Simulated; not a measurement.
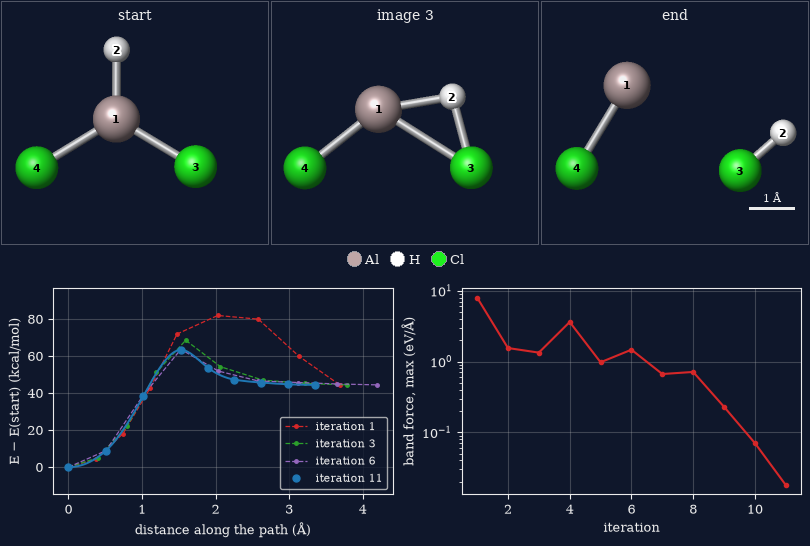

NEB run on AlHCl2. Images are numbered from 0 (start) to 8 (end). The plot follows the band through its iterations. Style: ball-and-stick. Shown face on.

Level of theory: RKS PBE0-D4/cc-pVDZ.

The input:
```yaml
crystal:
  periodic: [false, false, false]
  atoms:
    - { symbol: Al, position_ang: [0.319031, 0.0, 0.348889] }
    - { symbol: H, position_ang: [0.090243, 0.0, 1.903055] }
    - { symbol: Cl, position_ang: [2.269198, 0.0, -0.465299] }
    - { symbol: Cl, position_ang: [-1.311671, 0.0, -0.997446] }
basis:
  gaussian: { orbitals: cc-pVDZ }
hamiltonian:
  xc: pbe0
  dispersion: d4
neb:
  order_check: false
  images: 7
  f_tol: 0.05
  max_iterations: 60
  final_atoms:
    - { symbol: Al, position_ang: [-1.40502067, 0.0, 0.37697717] }
    - { symbol: H, position_ang: [2.06300075, 0.0, 1.74168516] }
    - { symbol: Cl, position_ang: [1.83036841, 0.0, 0.46959588] }
    - { symbol: Cl, position_ang: [-1.12154749, 0.0, -1.7990592] }
  initial_path:
    images:
      - { positions_ang: [[0.319031, 0.0, 0.348889], [0.090243, 0.0, 1.903055], [2.269198, 0.0, -0.465299], [-1.311671, 0.0, -0.997446]] }
      - { positions_ang: [[0.23942784, 0.0, 0.26140003], [0.29160426, 0.0, 1.80587551], [2.30129429, 0.0, -0.24946824], [-1.46552539, 0.0, -1.0286083]] }
      - { positions_ang: [[0.15982468, 0.0, 0.17391106], [0.49296553, 0.0, 1.70869602], [2.33339057, 0.0, -0.03363747], [-1.61937978, 0.0, -1.05977061]] }
      - { positions_ang: [[0.08022152, 0.0, 0.08642209], [0.69432679, 0.0, 1.61151653], [2.36548686, 0.0, 0.18219329], [-1.77323417, 0.0, -1.09093291]] }
      - { positions_ang: [[0.00061835, 0.0, -0.00106688], [0.89568805, 0.0, 1.51433704], [2.39758315, 0.0, 0.39802406], [-1.92708855, 0.0, -1.12209521]] }
      - { positions_ang: [[-0.3507914, 0.0, 0.09344413], [1.18751623, 0.0, 1.57117407], [2.25577947, 0.0, 0.41591701], [-1.72570329, 0.0, -1.29133621]] }
      - { positions_ang: [[-0.70220116, 0.0, 0.18795514], [1.4793444, 0.0, 1.6280111], [2.11397578, 0.0, 0.43380997], [-1.52431802, 0.0, -1.46057721]] }
      - { positions_ang: [[-1.05361091, 0.0, 0.28246616], [1.77117257, 0.0, 1.68484813], [1.9721721, 0.0, 0.45170292], [-1.32293276, 0.0, -1.62981821]] }
      - { positions_ang: [[-1.40502067, 0.0, 0.37697717], [2.06300075, 0.0, 1.74168516], [1.83036841, 0.0, 0.46959588], [-1.12154749, 0.0, -1.7990592]] }
```

Launched with:
```bash
dft run input.yaml --threads 1 --pin off --max-ram 2048MiB --backend cpu --events-out ev --progress --plain --runs-dir out
```

Q: Judge this run.

A: The result is final at these settings. The band converged in 11 iterations. The largest component of the band force went from 8 to 0.018 eV/Å. The climbing image converged on the top of the path. Its vibrational analysis gives one imaginary mode (1036i cm⁻¹), as a transition state must have. The first iteration put the highest image at 82.0 kcal/mol. The highest point, image 3, lies 63.4 kcal/mol above the start and 18.9 kcal/mol above the end; the end is at +44.5 kcal/mol relative to the start.

The run took 2.1 min on 1 thread of AMD EPYC 7R43 64-Core Processor (Zen 3), on a shared host, peak memory 0.14 GiB.
